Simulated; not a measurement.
Molecular dynamics of CH2AlClO

CH2AlClO, SMILES O=[CH][AlH][Cl], computed with RKS B3LYP/6-31G.

One setting was made poor on purpose. It belongs to a series of runs on one base structure; here: dynamics from the start. Figures and captions count atoms from 1; the log counts them from 0 in places.

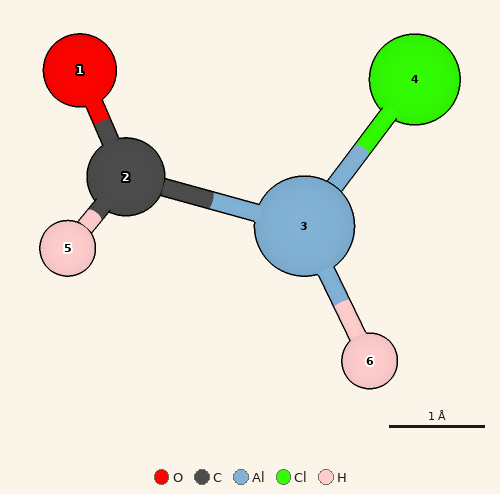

Fig. 1: The starting structure (ball-and-stick view, seen at a tilt; atoms are numbered from 1 in the order of the input). Sticks mark near contacts. Bond lengths as drawn: Al–C 2.04 Å, Al–Cl 2.20 Å, Al–H 1.59 Å, C–H 1.11 Å and C–O 1.24 Å.

**Input file**
```yaml
crystal:
  periodic: [false, false, false]
  atoms:
    - { symbol: O, position_ang: [1.19154, -1.477954, -0.710023] }
    - { symbol: C, position_ang: [1.030355, -0.28518, -0.405493] }
    - { symbol: Al, position_ang: [-0.729497, 0.428331, 0.332189] }
    - { symbol: Cl, position_ang: [-2.34749, -1.032814, 0.595256] }
    - { symbol: H, position_ang: [1.87761, 0.423947, -0.539556] }
    - { symbol: H, position_ang: [-1.022527, 1.943671, 0.727637] }
basis:
  gaussian: { orbitals: "6-31G" }
hamiltonian:
  xc: b3lyp
md:
  timestep: 3.0
  n_steps: 40
  ensemble: nve_milne
  temperature: 300.0
  initial_velocities: maxwell_boltzmann
  seed: 453083
scf:
  lower_state_search: "off"
```

Run on 1 thread of INTEL XEON PLATINUM @ 2.10GHz (Emerald Rapids), 24 GiB of memory available, shared host.

Run as:
```bash
dft run input.yaml --threads 1 --pin off --max-ram 2048MiB --backend cpu --events-out ev --progress --plain --runs-dir out
```

**The program's output**
```
Engine: dft, x86_64-unknown-linux-gnu
Functional definition: B3LYP
  parameter a0 = 0.2
  parameter ax = 0.72
  parameter ac = 0.81
  exchange = (1 - a0 - ax)*slater_x + ax*b88_x + a0*exact_x
  correlation = (1 - ac)*vwn_rpa_c + ac*lyp_c
these checks for a lower state are left out or cut short: stability, starts, cluster_reference, orbital_swaps, neighbouring_geometries, increment
591 factors; integrals over basis functions are off by at most 2.2e-4 eV
mean field evaluation 1: about -22230.8652 eV, gradient 4.2e1 eV
mean field evaluation 2: about -22175.9202 eV, gradient 1.3e2 eV
mean field evaluation 4: about -22234.5866 eV, gradient 8.4e0 eV
mean field evaluation 8: about -22234.8545 eV, gradient 3.2e-1 eV
mean field evaluation 16: about -22234.8548 eV, gradient 1.6e-5 eV
mean field -22234.85481814 eV, -817.1158432408 hartree, gradient 3.6e-6 eV, S^2 0.000000; 0 other end points of the search recorded, 0 dependent functions left out
the calculation of the forces begins
reference -22234.85505608 eV, -817.1158519850 hartree; 23, 23 occupied and 25, 25 virtual orbitals, 591 factors
md step     0: t =     0.00 fs  T =   300.0 K  F+E_penalty+E_count = -22234.85481814 eV  E_kin = 0.155112 eV  conserved = -22234.69970614 eV  (15 SCF iters)
these checks for a lower state are left out or cut short: stability, starts, cluster_reference, orbital_swaps, neighbouring_geometries, increment
591 factors; integrals over basis functions are off by at most 2.0e-4 eV
mean field -22234.76606460 eV, -817.1125816083 hartree, gradient 2.1e-6 eV, S^2 0.000000; 0 other end points of the search recorded, 0 dependent functions left out
[... from here on the field's lines of each further geometry are left out, up to the last ...]
md step     1: t =     3.00 fs  T =   203.2 K  F+E_penalty+E_count = -22234.76606460 eV  E_kin = 0.105040 eV  conserved = -22234.66102473 eV  (21 SCF iters)
md step     2: t =     6.00 fs  T =   318.4 K  F+E_penalty+E_count = -22234.72527376 eV  E_kin = 0.164643 eV  conserved = -22234.56063123 eV  (20 SCF iters)
md step     3: t =     9.00 fs  T =   349.2 K  F+E_penalty+E_count = -22234.81215735 eV  E_kin = 0.180555 eV  conserved = -22234.63160276 eV  (20 SCF iters)
md step     4: t =    12.00 fs  T =   127.9 K  F+E_penalty+E_count = -22234.65231033 eV  E_kin = 0.066115 eV  conserved = -22234.58619496 eV  (21 SCF iters)
md step     5: t =    15.00 fs  T =    53.2 K  F+E_penalty+E_count = -22233.49055924 eV  E_kin = 0.027491 eV  conserved = -22233.46306774 eV  (22 SCF iters)
md step     6: t =    18.00 fs  T = 30092.6 K  F+E_penalty+E_count = -22231.48659176 eV  E_kin = 15.559080 eV  conserved = -22215.92751153 eV  (27 SCF iters)
md step     7: t =    21.00 fs  T =   340.4 K  F+E_penalty+E_count = -22231.01385431 eV  E_kin = 0.176002 eV  conserved = -22230.83785207 eV  (23 SCF iters)
md step     8: t =    24.00 fs  T =  9319.1 K  F+E_penalty+E_count = -22229.77201250 eV  E_kin = 4.818370 eV  conserved = -22224.95364300 eV  (33 SCF iters)
md step     9: t =    27.00 fs  T = 10569.8 K  F+E_penalty+E_count = -22229.50647882 eV  E_kin = 5.465020 eV  conserved = -22224.04145901 eV  (48 SCF iters)
md step    10: t =    30.00 fs  T =   631.1 K  F+E_penalty+E_count = -22229.54493271 eV  E_kin = 0.326316 eV  conserved = -22229.21861651 eV  (32 SCF iters)
md step    11: t =    33.00 fs  T =  8330.8 K  F+E_penalty+E_count = -22229.40911666 eV  E_kin = 4.307331 eV  conserved = -22225.10178564 eV  (43 SCF iters)
md step    12: t =    36.00 fs  T = 10974.3 K  F+E_penalty+E_count = -22229.69257100 eV  E_kin = 5.674148 eV  conserved = -22224.01842337 eV  (31 SCF iters)
md step    13: t =    39.00 fs  T =  1169.1 K  F+E_penalty+E_count = -22229.70569842 eV  E_kin = 0.604469 eV  conserved = -22229.10122930 eV  (31 SCF iters)
md step    14: t =    42.00 fs  T =  8959.8 K  F+E_penalty+E_count = -22229.78365896 eV  E_kin = 4.632564 eV  conserved = -22225.15109462 eV  (24 SCF iters)
md step    15: t =    45.00 fs  T = 11031.7 K  F+E_penalty+E_count = -22229.80647454 eV  E_kin = 5.703846 eV  conserved = -22224.10262838 eV  (24 SCF iters)
md step    16: t =    48.00 fs  T =   849.9 K  F+E_penalty+E_count = -22229.68990232 eV  E_kin = 0.439437 eV  conserved = -22229.25046537 eV  (25 SCF iters)
md step    17: t =    51.00 fs  T =  8254.0 K  F+E_penalty+E_count = -22229.36878089 eV  E_kin = 4.267632 eV  conserved = -22225.10114912 eV  (24 SCF iters)
md step    18: t =    54.00 fs  T = 10567.6 K  F+E_penalty+E_count = -22229.41918502 eV  E_kin = 5.463892 eV  conserved = -22223.95529320 eV  (30 SCF iters)
md step    19: t =    57.00 fs  T =   750.2 K  F+E_penalty+E_count = -22229.39803027 eV  E_kin = 0.387881 eV  conserved = -22229.01014954 eV  (30 SCF iters)
md step    20: t =    60.00 fs  T =  7698.8 K  F+E_penalty+E_count = -22229.33162874 eV  E_kin = 3.980574 eV  conserved = -22225.35105433 eV  (29 SCF iters)
md step    21: t =    63.00 fs  T =  9688.8 K  F+E_penalty+E_count = -22229.21360057 eV  E_kin = 5.009514 eV  conserved = -22224.20408611 eV  (29 SCF iters)
md step    22: t =    66.00 fs  T =   872.9 K  F+E_penalty+E_count = -22229.32216136 eV  E_kin = 0.451344 eV  conserved = -22228.87081742 eV  (23 SCF iters)
md step    23: t =    69.00 fs  T =  7521.7 K  F+E_penalty+E_count = -22229.14422558 eV  E_kin = 3.889002 eV  conserved = -22225.25522318 eV  (24 SCF iters)
md step    24: t =    72.00 fs  T =  9789.2 K  F+E_penalty+E_count = -22229.29254927 eV  E_kin = 5.061390 eV  conserved = -22224.23115916 eV  (25 SCF iters)
md step    25: t =    75.00 fs  T =  1285.3 K  F+E_penalty+E_count = -22229.40975268 eV  E_kin = 0.664571 eV  conserved = -22228.74518164 eV  (24 SCF iters)
md step    26: t =    78.00 fs  T =  7536.9 K  F+E_penalty+E_count = -22229.32489194 eV  E_kin = 3.896875 eV  conserved = -22225.42801695 eV  (23 SCF iters)
md step    27: t =    81.00 fs  T =  9254.7 K  F+E_penalty+E_count = -22229.27618618 eV  E_kin = 4.785044 eV  conserved = -22224.49114224 eV  (23 SCF iters)
md step    28: t =    84.00 fs  T =  1681.8 K  F+E_penalty+E_count = -22229.26910563 eV  E_kin = 0.869539 eV  conserved = -22228.39956632 eV  (23 SCF iters)
md step    29: t =    87.00 fs  T =  7277.8 K  F+E_penalty+E_count = -22229.12360405 eV  E_kin = 3.762907 eV  conserved = -22225.36069683 eV  (24 SCF iters)
md step    30: t =    90.00 fs  T =  9121.8 K  F+E_penalty+E_count = -22229.23956134 eV  E_kin = 4.716342 eV  conserved = -22224.52321920 eV  (24 SCF iters)
md step    31: t =    93.00 fs  T =  1503.8 K  F+E_penalty+E_count = -22229.29214076 eV  E_kin = 0.777503 eV  conserved = -22228.51463763 eV  (23 SCF iters)
md step    32: t =    96.00 fs  T =  7460.0 K  F+E_penalty+E_count = -22229.18279271 eV  E_kin = 3.857113 eV  conserved = -22225.32567997 eV  (23 SCF iters)
md step    33: t =    99.00 fs  T =  9640.0 K  F+E_penalty+E_count = -22229.48772756 eV  E_kin = 4.984242 eV  conserved = -22224.50348580 eV  (23 SCF iters)
md step    34: t =   102.00 fs  T =  1967.3 K  F+E_penalty+E_count = -22229.47132784 eV  E_kin = 1.017172 eV  conserved = -22228.45415627 eV  (24 SCF iters)
md step    35: t =   105.00 fs  T =  7944.7 K  F+E_penalty+E_count = -22229.44128275 eV  E_kin = 4.107732 eV  conserved = -22225.33355051 eV  (24 SCF iters)
md step    36: t =   108.00 fs  T = 10106.6 K  F+E_penalty+E_count = -22229.73094794 eV  E_kin = 5.225502 eV  conserved = -22224.50544588 eV  (24 SCF iters)
md step    37: t =   111.00 fs  T =  2382.1 K  F+E_penalty+E_count = -22229.63320357 eV  E_kin = 1.231628 eV  conserved = -22228.40157552 eV  (29 SCF iters)
md step    38: t =   114.00 fs  T =  8321.9 K  F+E_penalty+E_count = -22229.69644627 eV  E_kin = 4.302760 eV  conserved = -22225.39368600 eV  (25 SCF iters)
the calculation of the forces begins
reference -22229.71069835 eV, -816.9268003254 hartree; 23, 23 occupied and 25, 25 virtual orbitals, 591 factors
md step    39: t =   117.00 fs  T =  9807.3 K  F+E_penalty+E_count = -22229.71035827 eV  E_kin = 5.070750 eV  conserved = -22224.63960799 eV  (24 SCF iters)
these checks for a lower state are left out or cut short: stability, starts, cluster_reference, orbital_swaps, neighbouring_geometries, increment
591 factors; integrals over basis functions are off by at most 1.3e-4 eV
mean field evaluation 320: about -22229.1010 eV, gradient 8.9e0 eV
mean field -22229.42347487 eV, -816.9162450569 hartree, gradient 5.7e-6 eV, S^2 0.000000; 0 other end points of the search recorded, 0 dependent functions left out
the calculation of the forces begins
reference -22229.42381683 eV, -816.9162576239 hartree; 23, 23 occupied and 25, 25 virtual orbitals, 591 factors
md step    40: t =   120.00 fs  T =  2136.3 K  F+E_penalty+E_count = -22229.42347487 eV  E_kin = 1.104527 eV  conserved = -22228.31894806 eV  (25 SCF iters)
```

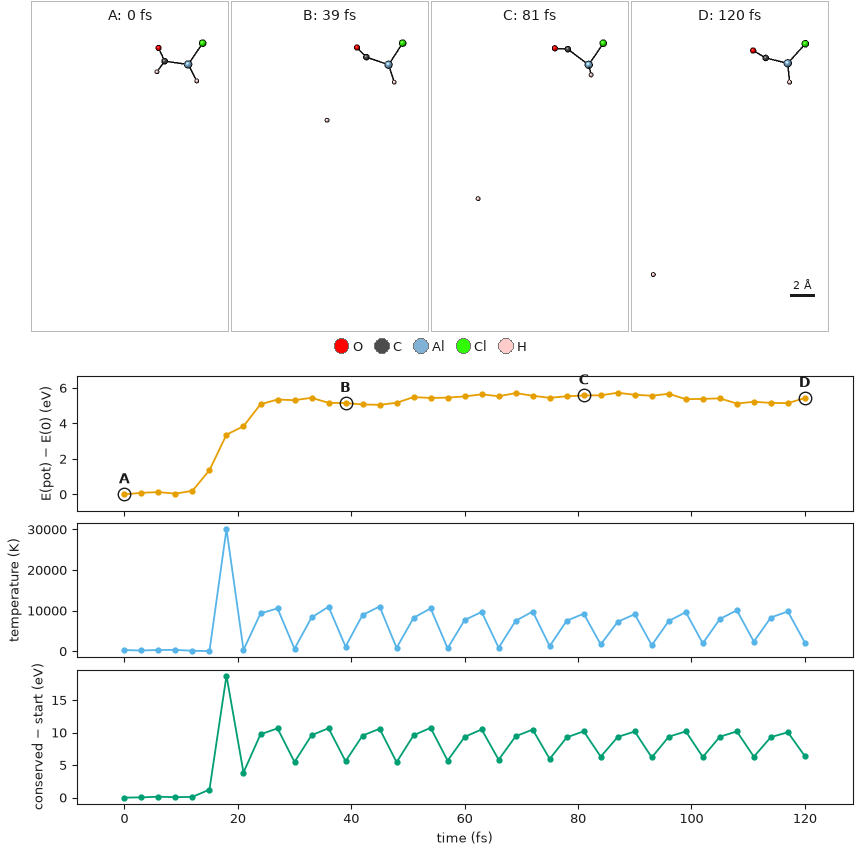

Fig. 2: Frames of the molecular dynamics (ball-and-stick, seen on its broad side) above the curves, on which the letters mark them. The trajectory kept here has 41 frames over 120 fs. The temperature starts at 300 K, ranges from 53 to 30093 K and averages 6333 K over the second half. The potential energy ends 5.431 eV above its first value. The conserved quantity stays within 19 eV. After an unweighted best fit of the last frame on the first, the root-mean-square displacement is 7.15 Å, and H5 has moved furthest (15.88 Å).

```
Total energy: -22229.42381683 eV, -816.9162576239 hartree
Atom 0 at     1.411673    -1.673359    -0.948672 Å, force    -2.520443     3.951076     2.273218 eV/Å
Atom 1 at     0.720423    -0.797649    -0.390765 Å, force     2.306894    -4.564854    -2.288283 eV/Å
Atom 2 at    -0.811092     0.185734     0.307815 Å, force    -0.155098     0.794986     0.068810 eV/Å
Atom 3 at    -2.702930    -0.946262     0.736515 Å, force     0.725460     0.288919    -0.116599 eV/Å
Atom 4 at    16.139718    13.293309    -1.029355 Å, force    -0.002721    -0.002361     0.000135 eV/Å
Atom 5 at    -0.401091     1.731977     0.514304 Å, force    -0.354092    -0.467767     0.062718 eV/Å
Dipole moment:    -1.416828    -1.101293     0.095035 e Å
Checks for a lower state left out: stability, starts, cluster_reference, orbital_swaps, neighbouring_geometries, increment
```

**Trajectory as extended XYZ (Å, eV, eV/Å), 15 of the 41 frames kept, from step=0 to step=40**
```
6
Properties=species:S:1:pos:R:3:forces:R:3 step=0 time_fs=0.0 energy=-22234.85482 temperature=300.0
O     1.1915   -1.4780   -0.7100    0.0021  -0.0004  -0.0018
C     1.0304   -0.2852   -0.4055    0.0033   0.0050   0.0038
Al   -0.7295    0.4283    0.3322   -0.0010   0.0019  -0.0014
Cl   -2.3475   -1.0328    0.5953   -0.0026  -0.0012   0.0009
H     1.8776    0.4239   -0.5396   -0.0017  -0.0048  -0.0021
H    -1.0225    1.9437    0.7276   -0.0001  -0.0005   0.0006
6
Properties=species:S:1:pos:R:3:forces:R:3 step=3 time_fs=9.0 energy=-22234.81216 temperature=349.2
O     1.1684   -1.4527   -0.6937    0.1417  -0.4798  -0.1824
C     1.0189   -0.2585   -0.3985    0.6044   0.0687  -0.1241
Al   -0.7209    0.3921    0.3101   -0.0910   0.6718   0.3270
Cl   -2.3446   -1.0245    0.5986   -0.1728  -0.1482  -0.0192
H     1.9079    0.4221   -0.4972   -0.3452  -0.0354   0.0424
H    -0.8788    1.9018    0.8165   -0.1371  -0.0771  -0.0437
6
Properties=species:S:1:pos:R:3:forces:R:3 step=6 time_fs=18.0 energy=-22231.48659 temperature=30092.6
O     1.1551   -1.4519   -0.6872    0.4026   1.5044   0.1595
C     0.9538   -0.2911   -0.3895    2.5096  -1.4011  -1.0659
Al   -0.7147    0.3728    0.2968   -0.9709   1.5064   0.9318
Cl   -2.3455   -1.0193    0.6015   -0.2452  -0.2750  -0.0468
H     2.7192    1.1895   -0.5203   -1.6786  -1.2776   0.1613
H    -0.8418    1.8428    0.8833   -0.0176  -0.0572  -0.1400
6
Properties=species:S:1:pos:R:3:forces:R:3 step=9 time_fs=27.0 energy=-22229.50648 temperature=10569.8
O     1.1809   -1.4691   -0.6978    1.7022  -2.3181  -1.3335
C     0.8384   -0.4122   -0.3899   -0.3971   1.0372   0.8571
Al   -0.7288    0.3879    0.3029   -1.1589   1.6497   0.3160
Cl   -2.3518   -1.0205    0.6039   -0.1366  -0.4086   0.1251
H     4.2869    2.5647   -0.6127   -0.1673  -0.1258   0.0368
H    -0.8438    1.8253    0.9009    0.1577   0.1657  -0.0014
6
Properties=species:S:1:pos:R:3:forces:R:3 step=11 time_fs=33.0 energy=-22229.40912 temperature=8330.8
O     1.2335   -1.5402   -0.7344   -1.0476   4.8204   1.0575
C     0.7945   -0.4300   -0.3738    1.7599  -5.8863  -1.4037
Al   -0.7552    0.4214    0.3137   -0.6802   1.4976   0.5004
Cl   -2.3585   -1.0255    0.6069   -0.0427  -0.2058   0.0145
H     4.8741    3.1183   -0.6264   -0.0564  -0.0422   0.0100
H    -0.7969    1.8919    0.9088    0.0670  -0.1838  -0.1787
6
Properties=species:S:1:pos:R:3:forces:R:3 step=14 time_fs=42.0 energy=-22229.78366 temperature=8959.8
O     1.3095   -1.5512   -0.7797    1.7725  -2.0001  -1.2240
C     0.7277   -0.6535   -0.3706   -2.3658   2.3246   1.5803
Al   -0.8067    0.4977    0.3358    0.4931  -0.4456  -0.4333
Cl   -2.3695   -1.0365    0.6121    0.0441   0.1001   0.0496
H     6.1000    4.2281   -0.6704   -0.0280  -0.0203   0.0026
H    -0.6713    1.9643    0.8611    0.0842   0.0412   0.0248
6
Properties=species:S:1:pos:R:3:forces:R:3 step=17 time_fs=51.0 energy=-22229.36878 temperature=8254.0
O     1.4225   -1.5929   -0.8512   -4.5092   3.9612   2.7127
C     0.5816   -0.8171   -0.3130    4.0547  -2.8484  -2.2929
Al   -0.8464    0.5638    0.3475    0.5089  -1.5271  -0.6345
Cl   -2.3799   -1.0454    0.6183   -0.0188   0.4899   0.1254
H     7.3044    5.3214   -0.7122   -0.0169  -0.0120   0.0015
H    -0.4985    2.0233    0.8168   -0.0187  -0.0636   0.0878
6
Properties=species:S:1:pos:R:3:forces:R:3 step=20 time_fs=60.0 energy=-22229.33163 temperature=7698.8
O     1.4241   -1.5399   -0.8609    1.2839  -1.1814  -1.1758
C     0.5538   -1.0360   -0.3084   -1.4144   2.3734   1.6076
Al   -0.8718    0.5905    0.3387    0.1807  -1.7058  -1.2009
Cl   -2.3907   -1.0446    0.6279   -0.1326   0.5001   0.3008
H     8.4968    6.4029   -0.7536   -0.0129  -0.0091   0.0011
H    -0.3260    1.9677    0.8573    0.0953   0.0227   0.4671
6
Properties=species:S:1:pos:R:3:forces:R:3 step=23 time_fs=69.0 energy=-22229.14423 temperature=7521.7
O     1.4524   -1.5195   -0.9034   -4.5800   1.4121   2.9377
C     0.4827   -1.1355   -0.2345    4.7901  -0.4634  -2.8851
Al   -0.8881    0.5755    0.3005    0.5901  -0.9523  -0.3123
Cl   -2.4052   -1.0335    0.6438   -0.4954   0.3696   0.2571
H     9.6807    7.4756   -0.7947   -0.0085  -0.0061   0.0005
H    -0.1678    1.7658    1.1534   -0.2963  -0.3600   0.0021
6
Properties=species:S:1:pos:R:3:forces:R:3 step=26 time_fs=78.0 energy=-22229.32489 temperature=7536.9
O     1.3919   -1.4865   -0.8943    3.6353  -1.8168  -2.8131
C     0.5437   -1.1926   -0.2251   -3.2973   2.4089   2.5873
Al   -0.8900    0.5347    0.2513    0.3164  -0.6977   0.2348
Cl   -2.4298   -1.0150    0.6656   -0.6056   0.0571   0.0793
H    10.8598    8.5410   -0.8364   -0.0066  -0.0048   0.0003
H    -0.1928    1.3019    1.4906   -0.0423   0.0533  -0.0887
6
Properties=species:S:1:pos:R:3:forces:R:3 step=29 time_fs=87.0 energy=-22229.12360 temperature=7277.8
O     1.4031   -1.5025   -0.9394   -3.5280   1.0230   3.4201
C     0.5316   -1.1445   -0.1587    3.8955  -0.7167  -3.9580
Al   -0.8809    0.4737    0.2115    0.4363  -0.6402   1.2158
Cl   -2.4684   -0.9952    0.6891   -0.7969  -0.1462  -0.1911
H    12.0352    9.6012   -0.8780   -0.0049  -0.0037   0.0002
H    -0.2917    0.8587    1.6982   -0.0020   0.4837  -0.4870
6
Properties=species:S:1:pos:R:3:forces:R:3 step=31 time_fs=93.0 energy=-22229.29214 temperature=1503.8
O     1.3728   -1.5057   -0.9272    1.8866  -1.3189  -1.3624
C     0.6049   -1.1027   -0.1900   -1.6186   1.3824   0.7680
Al   -0.8688    0.4238    0.2013    0.1100  -0.5401   0.7522
Cl   -2.5040   -0.9819    0.7033   -0.6859  -0.2627  -0.2897
H    12.6308   10.1426   -0.8956   -0.0045  -0.0034   0.0002
H    -0.3502    0.7384    1.6659    0.3123   0.7427   0.1318
6
Properties=species:S:1:pos:R:3:forces:R:3 step=34 time_fs=102.0 energy=-22229.47133 temperature=1967.3
O     1.3853   -1.5653   -0.9496   -2.2856   1.8340   2.5848
C     0.6278   -0.9740   -0.2110    2.6511  -2.2271  -3.1479
Al   -0.8477    0.3366    0.2077   -0.0154   0.1766   1.3984
Cl   -2.5685   -0.9692    0.7189   -0.2529  -0.0934  -0.2717
H    13.8017   11.1966   -0.9388   -0.0036  -0.0029   0.0001
H    -0.2865    0.9853    1.5969   -0.0936   0.3128  -0.5637
6
Properties=species:S:1:pos:R:3:forces:R:3 step=37 time_fs=111.0 energy=-22229.63320 temperature=2382.1
O     1.3681   -1.5925   -0.9267    3.5663  -3.3446  -3.1005
C     0.7133   -0.9101   -0.3258   -3.6219   3.0235   3.0231
Al   -0.8281    0.2540    0.2494   -0.0567   0.4555   0.3695
Cl   -2.6387   -0.9585    0.7290    0.2809   0.0596  -0.0791
H    14.9720   12.2458   -0.9848   -0.0033  -0.0028   0.0001
H    -0.2610    1.4412    1.1740   -0.1654  -0.1912  -0.2132
6
Properties=species:S:1:pos:R:3:forces:R:3 step=40 time_fs=120.0 energy=-22229.42347 temperature=2136.3
O     1.4117   -1.6734   -0.9487   -2.5204   3.9511   2.2732
C     0.7204   -0.7976   -0.3908    2.3069  -4.5649  -2.2883
Al   -0.8111    0.1857    0.3078   -0.1551   0.7950   0.0688
Cl   -2.7029   -0.9463    0.7365    0.7255   0.2889  -0.1166
H    16.1397   13.2933   -1.0294   -0.0027  -0.0024   0.0001
H    -0.4011    1.7320    0.5143   -0.3541  -0.4678   0.0627
```

**Key numbers**

- outcome: finished
- mean temperature over the second half: 6333 K
- trajectory: 40 steps, 120 fs
- ensemble: nve_milne
- temperature in the input: 300.0 K
- time step: 3.0 fs
- potential energy (last step): −22229.4238 eV
- mean-field energy (last step): −22229.4238 eV
- largest force (length of the vector) (last step): 5.603 eV/Å
- wall time: 43 s
- peak memory: 0.13 GiB

A deliberately poor setting: time step. So short a trajectory is not equilibrated. The integration failed: the conserved energy drifts or the temperature runs away, so the later frames and the averages aren't results; the time step is too long for this system.
